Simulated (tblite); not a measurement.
Geometry relaxation of C9H8F2

The run: geometry relaxation of C9H8F2. Method and program: GFN2-xTB geometry optimisation, gas phase (tblite 0.8.0).

It belongs to a series of runs on one base structure; here: constitutional isomer.

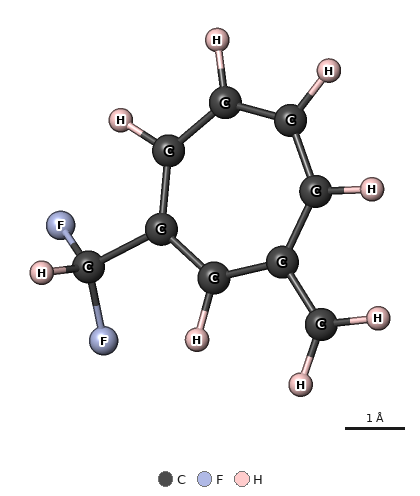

Figure 1. The input geometry (ball-and-stick view, seen at a tilt).

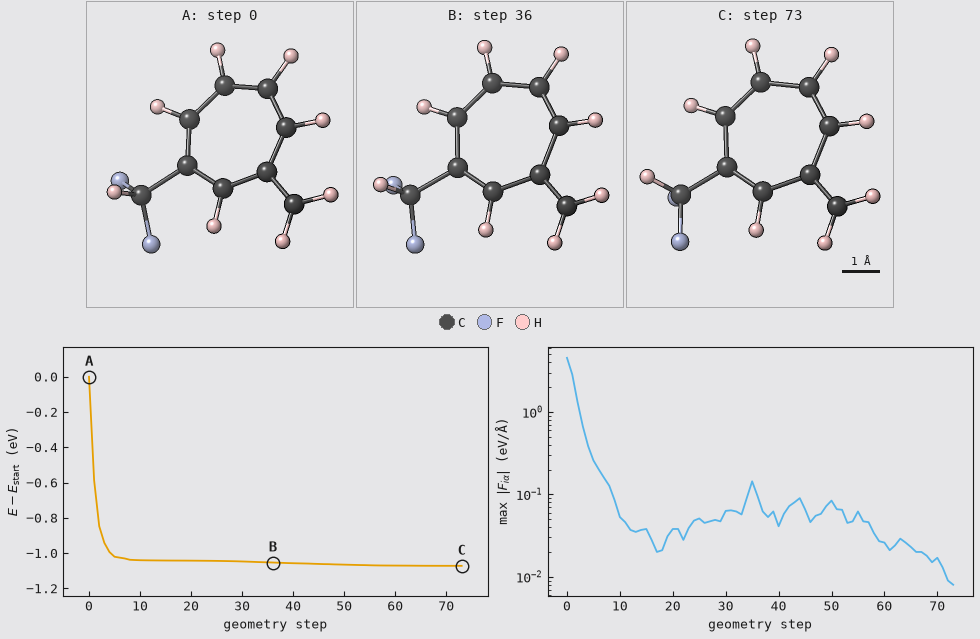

Figure 2. Frames of the relaxation (ball-and-stick view, seen at a tilt) above the curves, on which the letters mark them (steps are counted from 0).

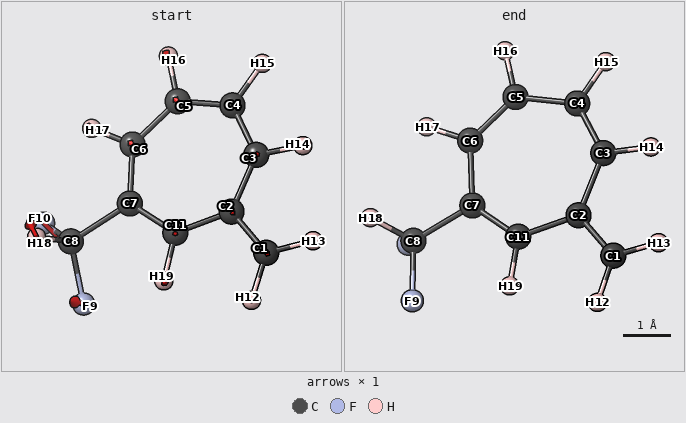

Figure 3. Before (left) and after (right) the relaxation, at one scale (ball-and-stick view, seen at a tilt). The red arrows give the displacements, at true length. The atom that moves furthest after the best rigid fit is F10 (0.69 Å). Largest moves by element: F 0.69 Å, H 0.67 Å, C 0.16 Å. Distances before and after: C2–C3 1.338 → 1.454 Å, C2–C11 1.350 → 1.452 Å, C4–C5 1.337 → 1.437 Å, C1–H13 1.102 → 1.076 Å. Among the angles that change: C6–C7–C8 117.0° → 112.0°, C2–C3–H14 117.0° → 112.7°, C5–C6–H17 113.4° → 117.5°. After 73 geometry steps the energy has fallen by 1.072 eV. The largest force component goes from 4.5 to 0.008 eV/Å. (Atoms are counted from 1 in the order of the input.)

The input and output of the run follow.

**The input**
```
{"job": {"kind": "relax", "xc": "GFN2-xTB", "basis": "xTB"}, "charge": 0, "multiplicity": 1}
C     -2.277100    -1.210400    -0.853500
C     -1.332700    -0.390800    -0.367000
C     -1.739300     0.767900     0.163600
C     -1.029600     1.759700     0.709000
C      0.291200     1.815700     0.906600
C      1.222100     0.921100     0.563000
C      1.100300    -0.272100    -0.042700
C      2.385700    -1.067400    -0.274200
F      2.179300    -2.419500    -0.185800
F      3.342300    -0.788400     0.643300
C     -0.063300    -0.843800    -0.436900
H     -2.071100    -2.180400    -1.291700
H     -3.346400    -0.946100    -0.829900
H     -2.817700     0.977200     0.139700
H     -1.601100     2.621700     1.076500
H      0.654200     2.725300     1.399200
H      2.245000     1.228100     0.835300
H      2.783100    -0.863700    -1.272800
H      0.065200    -1.824800    -0.889100
```

The first line tells a small driver script what to run in tblite; the rest is the geometry in Å.

Launched with:
```bash
OMP_NUM_THREADS=1 python <driver script> task.json out
```

**What the program printed**
```
step      E/eV     max force
  0    -889.67797    5.191
  1    -890.26460    3.883
  2    -890.52500    1.323
  3    -890.61933    0.748
  4    -890.67122    0.479
  5    -890.69820    0.326
  6    -890.70321    0.231
  7    -890.70792    0.190
  8    -890.71539    0.143
  9    -890.71683    0.090
 10    -890.71790    0.058
 11    -890.71839    0.052
 12    -890.71879    0.047
 13    -890.71907    0.041
 14    -890.71936    0.043
 15    -890.71961    0.040
 16    -890.71981    0.031
 17    -890.71993    0.029
 18    -890.72003    0.025
 19    -890.72017    0.033
 20    -890.72036    0.042
 21    -890.72060    0.042
 22    -890.72085    0.037
 23    -890.72109    0.042
 24    -890.72136    0.051
 25    -890.72173    0.061
 26    -890.72221    0.058
 27    -890.72275    0.051
 28    -890.72334    0.063
 29    -890.72404    0.060
 30    -890.72496    0.077
 31    -890.72597    0.079
 32    -890.72698    0.065
 33    -890.72815    0.065
 34    -890.72910    0.122
 35    -890.72988    0.151
 36    -890.73089    0.100
 37    -890.73207    0.063
 38    -890.73306    0.060
 39    -890.73414    0.078
 40    -890.73491    0.055
 41    -890.73558    0.059
 42    -890.73625    0.085
 43    -890.73693    0.110
 44    -890.73811    0.108
 45    -890.73900    0.077
 46    -890.73999    0.064
 47    -890.74036    0.077
 48    -890.74153    0.081
 49    -890.74220    0.073
 50    -890.74299    0.089
 51    -890.74371    0.074
 52    -890.74444    0.073
 53    -890.74521    0.048
 54    -890.74562    0.057
 55    -890.74653    0.071
 56    -890.74718    0.054
 57    -890.74764    0.049
 58    -890.74789    0.036
 59    -890.74808    0.038
 60    -890.74825    0.035
 61    -890.74841    0.026
 62    -890.74855    0.025
 63    -890.74875    0.030
 64    -890.74900    0.031
 65    -890.74923    0.029
 66    -890.74938    0.020
 67    -890.74946    0.024
 68    -890.74953    0.022
 69    -890.74958    0.017
 70    -890.74964    0.017
 71    -890.74967    0.013
 72    -890.74969    0.010
 73    -890.74971    0.009
```

**Trajectory as extended XYZ (Å, eV, eV/Å), 11 of the 74 frames kept, from step=0 to step=73**
```
19
Properties=species:S:1:pos:R:3:forces:R:3 step=0 energy=-889.67797
C    -2.2771   -1.2104   -0.8535   -1.8800  -0.9520  -0.6590
C    -1.3327   -0.3908   -0.3670   -2.5340  -3.0440  -1.6880
C    -1.7393    0.7679    0.1636   -2.4530   4.2610   1.6660
C    -1.0296    1.7597    0.7090   -3.9120   1.0540   0.1860
C     0.2912    1.8157    0.9066    3.4740   1.5440   1.0840
C     1.2221    0.9211    0.5630    2.4010   3.2070   1.7930
C     1.1003   -0.2721   -0.0427   -0.2100  -3.5250  -1.4200
C     2.3857   -1.0674   -0.2742   -0.3880  -0.3060   0.2380
F     2.1793   -2.4195   -0.1858    0.0380   0.4600  -0.0550
F     3.3423   -0.7884    0.6433   -0.0930   0.0170  -0.1450
C    -0.0633   -0.8438   -0.4369    4.5370  -1.7190  -0.4150
H    -2.0711   -2.1804   -1.2917    0.0590   0.2750   0.1230
H    -3.3464   -0.9461   -0.8299    0.7460  -0.1370  -0.0060
H    -2.8177    0.9772    0.1397    0.2650  -0.3220  -0.0990
H    -1.6011    2.6217    1.0765    0.1350  -0.2510  -0.1430
H     0.6542    2.7253    1.3992   -0.0090  -0.2820  -0.1210
H     2.2450    1.2281    0.8353   -0.2990  -0.2560  -0.1430
H     2.7831   -0.8637   -1.2728    0.2780  -0.0100  -0.1920
H     0.0652   -1.8248   -0.8891   -0.1550  -0.0150  -0.0060
19
Properties=species:S:1:pos:R:3:forces:R:3 step=7 energy=-890.70792
C    -2.3408   -1.2566   -0.8818   -0.0900  -0.0670  -0.0370
C    -1.3910   -0.4436   -0.3933    0.0010   0.0470   0.0240
C    -1.8070    0.8278    0.1757    0.1430   0.0610   0.0600
C    -1.0801    1.8085    0.7377    0.0580  -0.1370  -0.0660
C     0.3447    1.8723    0.9320   -0.1170   0.1090   0.0510
C     1.2915    0.9790    0.5972    0.0490  -0.1220  -0.0280
C     1.1159   -0.3085   -0.0357    0.0160   0.0920   0.0410
C     2.3964   -1.0812   -0.2773    0.0170   0.0070  -0.0040
F     2.1956   -2.4209   -0.1921    0.0750   0.0270  -0.0310
F     3.3541   -0.7932    0.6370    0.0310  -0.0340  -0.0310
C    -0.0159   -0.8976   -0.4602   -0.0650   0.0850   0.0640
H    -2.0884   -2.2113   -1.3096   -0.1550   0.0170  -0.0100
H    -3.3752   -0.9652   -0.8440   -0.0460  -0.1590  -0.0930
H    -2.8796    0.9754    0.1321    0.0100   0.0240   0.0000
H    -1.6237    2.6728    1.0975    0.0330   0.0150   0.0180
H     0.6832    2.7743    1.4253    0.0160   0.0260  -0.0180
H     2.3166    1.2301    0.8449   -0.0710  -0.0400  -0.0370
H     2.8169   -0.8732   -1.2791    0.0600  -0.0310   0.0580
H     0.0771   -1.8799   -0.9135    0.0340   0.0800   0.0390
19
Properties=species:S:1:pos:R:3:forces:R:3 step=15 energy=-890.71961
C    -2.3561   -1.2630   -0.8863    0.0040  -0.0070  -0.0010
C    -1.4050   -0.4490   -0.3920    0.0010   0.0010  -0.0020
C    -1.8039    0.8268    0.1786    0.0210   0.0050   0.0100
C    -1.0714    1.8036    0.7385    0.0200  -0.0320  -0.0120
C     0.3496    1.8761    0.9354   -0.0020   0.0080  -0.0010
C     1.2952    0.9787    0.6019    0.0070  -0.0230  -0.0090
C     1.1149   -0.3053   -0.0299   -0.0140   0.0170   0.0070
C     2.4011   -1.0772   -0.2760   -0.0180   0.0100  -0.0040
F     2.2065   -2.4178   -0.2006    0.0280   0.0190  -0.0160
F     3.3605   -0.7944    0.6397   -0.0260  -0.0150  -0.0120
C    -0.0232   -0.8904   -0.4504    0.0030   0.0080   0.0190
H    -2.1165   -2.2193   -1.3168   -0.0030   0.0060   0.0020
H    -3.3980   -0.9952   -0.8662    0.0160   0.0050  -0.0040
H    -2.8736    0.9899    0.1356   -0.0340   0.0010  -0.0030
H    -1.6119    2.6699    1.0989    0.0000   0.0110   0.0050
H     0.6882    2.7835    1.4184    0.0100   0.0110  -0.0040
H     2.3202    1.2278    0.8425   -0.0060  -0.0100  -0.0090
H     2.8315   -0.8674   -1.2732   -0.0020   0.0110   0.0380
H     0.0819   -1.8680   -0.9057   -0.0050  -0.0220  -0.0040
19
Properties=species:S:1:pos:R:3:forces:R:3 step=22 energy=-890.72085
C    -2.3577   -1.2658   -0.8880   -0.0110   0.0080  -0.0020
C    -1.4086   -0.4526   -0.3890   -0.0020   0.0110   0.0030
C    -1.8050    0.8250    0.1809    0.0270   0.0060   0.0070
C    -1.0664    1.7994    0.7382   -0.0140   0.0080  -0.0010
C     0.3550    1.8774    0.9328   -0.0220  -0.0100  -0.0130
C     1.2961    0.9759    0.6002   -0.0010   0.0000   0.0040
C     1.1094   -0.3096   -0.0247   -0.0060   0.0100   0.0010
C     2.3976   -1.0729   -0.2736    0.0170   0.0010   0.0010
F     2.2170   -2.4155   -0.2204   -0.0030   0.0030  -0.0200
F     3.3476   -0.7954    0.6526    0.0190  -0.0250   0.0190
C    -0.0279   -0.8957   -0.4429   -0.0160  -0.0090   0.0000
H    -2.1181   -2.2226   -1.3183   -0.0080   0.0230   0.0110
H    -3.3981   -0.9923   -0.8739    0.0030  -0.0110  -0.0060
H    -2.8757    0.9925    0.1373    0.0250  -0.0080   0.0080
H    -1.6031    2.6674    1.0994   -0.0280   0.0210   0.0040
H     0.6958    2.7895    1.4077   -0.0110  -0.0270  -0.0160
H     2.3230    1.2198    0.8346    0.0140   0.0180   0.0000
H     2.8329   -0.8416   -1.2625    0.0140   0.0060  -0.0050
H     0.0765   -1.8736   -0.8979    0.0050  -0.0250   0.0050
19
Properties=species:S:1:pos:R:3:forces:R:3 step=29 energy=-890.72404
C    -2.3651   -1.2579   -0.8902    0.0040  -0.0160  -0.0010
C    -1.4110   -0.4581   -0.3783   -0.0300   0.0020   0.0120
C    -1.7994    0.8232    0.1905   -0.0360  -0.0120  -0.0080
C    -1.0650    1.8051    0.7397   -0.0080  -0.0270  -0.0130
C     0.3587    1.8785    0.9159   -0.0220   0.0250   0.0110
C     1.2923    0.9672    0.5905   -0.0090   0.0390  -0.0140
C     1.1009   -0.3276   -0.0123   -0.0010   0.0090  -0.0130
C     2.4011   -1.0627   -0.2671    0.0390  -0.0440  -0.0100
F     2.2446   -2.4068   -0.3084   -0.0310  -0.0330  -0.0260
F     3.3202   -0.8336    0.7037    0.0170  -0.0200   0.0220
C    -0.0357   -0.9220   -0.4187   -0.0310   0.0200  -0.0040
H    -2.1259   -2.2168   -1.3148   -0.0050  -0.0070  -0.0090
H    -3.4055   -0.9821   -0.8986    0.0400   0.0320   0.0230
H    -2.8703    0.9857    0.1502   -0.0120   0.0070   0.0120
H    -1.6040    2.6743    1.1010    0.0340  -0.0430  -0.0240
H     0.7107    2.7961    1.3684   -0.0020   0.0170   0.0150
H     2.3235    1.2122    0.8063   -0.0020   0.0290   0.0120
H     2.8576   -0.7573   -1.2256    0.0470   0.0030  -0.0100
H     0.0626   -1.9080   -0.8597    0.0090   0.0180   0.0250
19
Properties=species:S:1:pos:R:3:forces:R:3 step=36 energy=-890.73089
C    -2.3701   -1.2555   -0.8912    0.0220   0.0160   0.0190
C    -1.4168   -0.4671   -0.3622    0.0470   0.0000  -0.0080
C    -1.8076    0.8145    0.2016   -0.0090   0.0020   0.0090
C    -1.0684    1.8009    0.7337    0.0090   0.0240   0.0060
C     0.3556    1.8831    0.8938    0.0420  -0.0110  -0.0090
C     1.2910    0.9733    0.5671    0.0240   0.0040   0.0030
C     1.1027   -0.3353   -0.0118    0.0370  -0.0050  -0.0110
C     2.4148   -1.0617   -0.2659   -0.0250   0.0060  -0.0170
F     2.2595   -2.3972   -0.4350   -0.0210   0.0790   0.0070
F     3.2895   -0.9200    0.7657   -0.0960  -0.0210  -0.0190
C    -0.0418   -0.9374   -0.3870    0.0500  -0.0090   0.0080
H    -2.1406   -2.2151   -1.3179   -0.0140  -0.0110  -0.0100
H    -3.4008   -0.9496   -0.9106   -0.0260  -0.0350  -0.0030
H    -2.8786    0.9785    0.1754   -0.0100  -0.0230  -0.0050
H    -1.6039    2.6719    1.0914    0.0000  -0.0010   0.0010
H     0.7119    2.8067    1.3319   -0.0310   0.0040   0.0080
H     2.3205    1.2307    0.7786    0.0230  -0.0160  -0.0240
H     2.9230   -0.6737   -1.1701   -0.0240  -0.0220   0.0500
H     0.0505   -1.9378   -0.7951    0.0030   0.0170  -0.0050
19
Properties=species:S:1:pos:R:3:forces:R:3 step=44 energy=-890.73811
C    -2.3723   -1.2526   -0.8883    0.0010  -0.0270   0.0190
C    -1.4179   -0.4817   -0.3384    0.0430   0.0070  -0.0670
C    -1.8056    0.8010    0.2207   -0.0360  -0.0110   0.0300
C    -1.0624    1.7973    0.7263    0.0020   0.0650   0.0350
C     0.3640    1.8950    0.8610    0.0480  -0.0080  -0.0230
C     1.3001    0.9886    0.5262   -0.0140   0.0220   0.0010
C     1.0998   -0.3318   -0.0233    0.0300  -0.0100   0.0170
C     2.4151   -1.0505   -0.2609   -0.0900   0.0440   0.0160
F     2.2612   -2.3414   -0.6258   -0.0040  -0.0700  -0.0210
F     3.1818   -1.0707    0.8607    0.0110  -0.0090   0.0610
C    -0.0458   -0.9580   -0.3489    0.0420  -0.0200  -0.0060
H    -2.1578   -2.2106   -1.3209    0.0600  -0.0850  -0.0280
H    -3.3978   -0.9364   -0.9266   -0.0720   0.0180   0.0220
H    -2.8798    0.9470    0.2129    0.0100   0.0420   0.0130
H    -1.5954    2.6706    1.0827   -0.0150  -0.0100   0.0040
H     0.7100    2.8303    1.2831    0.0200  -0.0240  -0.0030
H     2.3371    1.2437    0.7112   -0.0430   0.0090  -0.0210
H     3.0088   -0.5543   -1.0478    0.0320   0.0150  -0.0210
H     0.0473   -1.9763   -0.7114   -0.0240   0.0510  -0.0280
19
Properties=species:S:1:pos:R:3:forces:R:3 step=51 energy=-890.74371
C    -2.3670   -1.2672   -0.8812   -0.0040   0.0340  -0.0110
C    -1.4172   -0.4754   -0.3519    0.0070  -0.0330   0.0660
C    -1.8022    0.8001    0.2292   -0.0390   0.0260  -0.0370
C    -1.0596    1.8010    0.7302    0.0020   0.0350   0.0100
C     0.3678    1.9092    0.8468    0.0320  -0.0410   0.0190
C     1.3006    1.0029    0.5030    0.0090   0.0120  -0.0020
C     1.0988   -0.3214   -0.0345    0.0190   0.0050  -0.0280
C     2.4074   -1.0544   -0.2504   -0.0440   0.0320   0.0190
F     2.2430   -2.3228   -0.6855    0.0270  -0.0480  -0.0150
F     3.1151   -1.1472    0.9067    0.0250  -0.0050   0.0430
C    -0.0452   -0.9477   -0.3622    0.0290   0.0030  -0.0370
H    -2.1377   -2.2213   -1.3198    0.0340  -0.0190   0.0070
H    -3.3987   -0.9692   -0.9068   -0.0620   0.0180   0.0150
H    -2.8751    0.9523    0.2402   -0.0200  -0.0300  -0.0130
H    -1.6014    2.6670    1.0922    0.0290  -0.0130   0.0270
H     0.7243    2.8377    1.2758   -0.0410   0.0000  -0.0460
H     2.3381    1.2663    0.6686   -0.0060  -0.0150   0.0030
H     3.0497   -0.5356   -0.9829    0.0310   0.0080  -0.0030
H     0.0496   -1.9650   -0.7251   -0.0260   0.0300  -0.0160
19
Properties=species:S:1:pos:R:3:forces:R:3 step=58 energy=-890.74789
C    -2.3671   -1.2691   -0.8732    0.0040   0.0020   0.0120
C    -1.4207   -0.4678   -0.3516    0.0150  -0.0060   0.0050
C    -1.8092    0.8050    0.2326   -0.0070  -0.0020  -0.0010
C    -1.0610    1.8013    0.7345    0.0030  -0.0010   0.0200
C     0.3684    1.9089    0.8349    0.0120   0.0060  -0.0270
C     1.3039    1.0086    0.4841   -0.0050  -0.0020  -0.0020
C     1.1019   -0.3171   -0.0508    0.0060  -0.0040   0.0030
C     2.4089   -1.0599   -0.2408    0.0040   0.0090   0.0160
F     2.2547   -2.3099   -0.7333   -0.0120   0.0150   0.0010
F     3.0590   -1.2083    0.9470   -0.0080   0.0060  -0.0050
C    -0.0462   -0.9351   -0.3790    0.0150  -0.0060  -0.0250
H    -2.1166   -2.2206   -1.3076   -0.0340  -0.0090  -0.0070
H    -3.4065   -0.9937   -0.8846   -0.0020   0.0160   0.0060
H    -2.8834    0.9482    0.2523   -0.0020   0.0000  -0.0010
H    -1.5932    2.6641    1.1168   -0.0030  -0.0080  -0.0020
H     0.7211    2.8467    1.2448   -0.0030   0.0020  -0.0040
H     2.3416    1.2788    0.6376   -0.0100  -0.0140   0.0080
H     3.0947   -0.5220   -0.9188    0.0080  -0.0010   0.0080
H     0.0399   -1.9488   -0.7522    0.0180  -0.0020  -0.0040
19
Properties=species:S:1:pos:R:3:forces:R:3 step=66 energy=-890.74938
C    -2.3703   -1.2709   -0.8647   -0.0050   0.0030  -0.0040
C    -1.4173   -0.4709   -0.3530   -0.0020   0.0040  -0.0140
C    -1.8071    0.7999    0.2372    0.0010  -0.0020  -0.0020
C    -1.0613    1.7996    0.7357    0.0090  -0.0010  -0.0020
C     0.3680    1.9155    0.8177    0.0200   0.0010  -0.0030
C     1.3028    1.0142    0.4687    0.0090  -0.0120   0.0080
C     1.1040   -0.3137   -0.0602   -0.0010  -0.0050  -0.0150
C     2.4116   -1.0581   -0.2325    0.0020   0.0010   0.0070
F     2.2637   -2.2854   -0.7804    0.0080  -0.0020   0.0070
F     3.0108   -1.2584    0.9744    0.0010  -0.0150   0.0100
C    -0.0417   -0.9351   -0.3912   -0.0060  -0.0020   0.0120
H    -2.1335   -2.2236   -1.3044   -0.0060   0.0020   0.0010
H    -3.4080   -0.9879   -0.8650   -0.0040   0.0020   0.0080
H    -2.8816    0.9398    0.2660   -0.0020  -0.0200   0.0040
H    -1.5941    2.6567    1.1294   -0.0090  -0.0030  -0.0140
H     0.7224    2.8572    1.2158   -0.0060   0.0130   0.0120
H     2.3405    1.2837    0.6206    0.0040   0.0120  -0.0020
H     3.1323   -0.5041   -0.8584   -0.0080   0.0130  -0.0110
H     0.0489   -1.9492   -0.7632   -0.0060   0.0120  -0.0040
19
Properties=species:S:1:pos:R:3:forces:R:3 step=73 energy=-890.74971
C    -2.3723   -1.2704   -0.8635    0.0000  -0.0010   0.0020
C    -1.4166   -0.4712   -0.3557    0.0000  -0.0010  -0.0010
C    -1.8053    0.7977    0.2378   -0.0020  -0.0030   0.0030
C    -1.0597    1.7986    0.7341   -0.0020   0.0020  -0.0050
C     0.3698    1.9181    0.8133    0.0010  -0.0030   0.0010
C     1.3046    1.0163    0.4656    0.0010  -0.0040  -0.0010
C     1.1049   -0.3122   -0.0627   -0.0020  -0.0030  -0.0010
C     2.4125   -1.0584   -0.2292   -0.0030  -0.0010   0.0010
F     2.2688   -2.2791   -0.7927   -0.0010   0.0000  -0.0040
F     2.9963   -1.2764    0.9823    0.0060   0.0030   0.0030
C    -0.0407   -0.9341   -0.3941   -0.0010   0.0000  -0.0020
H    -2.1399   -2.2239   -1.3036   -0.0010   0.0030  -0.0020
H    -3.4098   -0.9860   -0.8568    0.0020  -0.0010   0.0010
H    -2.8803    0.9321    0.2727   -0.0020   0.0010   0.0040
H    -1.5957    2.6535    1.1278    0.0020   0.0080  -0.0030
H     0.7217    2.8612    1.2112   -0.0020   0.0000   0.0020
H     2.3422    1.2882    0.6146    0.0000   0.0000   0.0000
H     3.1399   -0.4974   -0.8412    0.0000   0.0010   0.0030
H     0.0497   -1.9474   -0.7675    0.0020   0.0020  -0.0010
```

**Summary**

- outcome: converged
- total energy: −890.7497 eV
- hardware: 1 CPU thread, shared host
- wall time: 1 s
- peak memory: 0.18 GiB

Hardware used: one thread of AMD EPYC 7R43. The machine was shared with other jobs.
